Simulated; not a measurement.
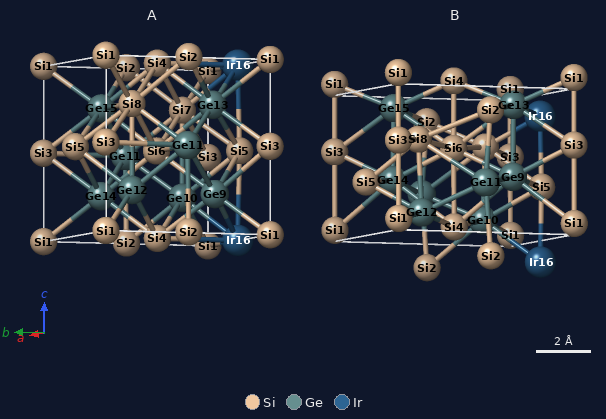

Two geometries of crystalline Si8Ge7Ir (a generated structure, set up in P1) (coarse preliminary run), drawn at one scale. One is the start of a relaxation, the other its converged end. The picture is a ball-and-stick view of the cell of the calculation, seen from a free direction.

Method: DFT PBE, scalar-relativistic, plane waves, PAW. (plane-wave cutoff 420 eV; k-point mesh 2 × 2 × 2; occupations gaussian; smearing width 0.1 eV; mesh shifted by (0.5, 0.5, 0.5); no spin polarisation; cell and atoms relaxed; force threshold 0.04 eV/Å; at most 50 steps)

Which geometry has the lower energy?

Structure B is the relaxed one. Case: elements placed on the bcc lattice with unlike neighbours. The energy falls by 369 meV per atom in 26 accepted moves (27 points after the start). The largest force component goes from 0.65 to 0.031 eV/Å. The pressure goes from −1.60 to 0.10 GPa. At 1 point the geometry stayed and the basis and grid were re-selected for the new cell (energy shift of 0.7 meV per atom at most each time). The largest move relative to the cell is that of Si2, 0.93 Å roughly along −c. Largest moves by element: Si 0.93 Å, Ge 0.91 Å, Ir 0.79 Å. The volume changes by −3.5 %, with a 6.530 → 7.035 Å (+7.7 %), b 6.530 → 7.033 Å (+7.7 %), c 6.530 → 5.435 Å (−16.8 %), α 90.0° → 89.8°, β 90.0° → 89.9°, γ 90.0° → 92.2°. Near-neighbour distances that change, for instance: Ge11–Ge15 2.798 → 3.968 Å, Ge9–Ir16 2.786 → 3.935 Å, Ge11–Ge13 2.830 → 3.963 Å, Ge14–Ir16 2.852 → 3.935 Å. Bond angles that change, for instance: Si5–Ge14–Ge11 108.2° → 166.3°, Ge13–Ir16–Ge15 110.4° → 167.7°, Si2–Ge13–Ir16 109.1° → 165.8°. The space group (tolerance 0.01 Å) goes from P1 (No. 1) to Cm (No. 8). Cost: 120 s on 4 threads of Intel(R) Xeon(R) Platinum 8488C (Sapphire Rapids), with other jobs on the host, peak memory 0.86 GiB.

Limits of the set-up: the k-point mesh is coarse for a cell with partly filled bands.
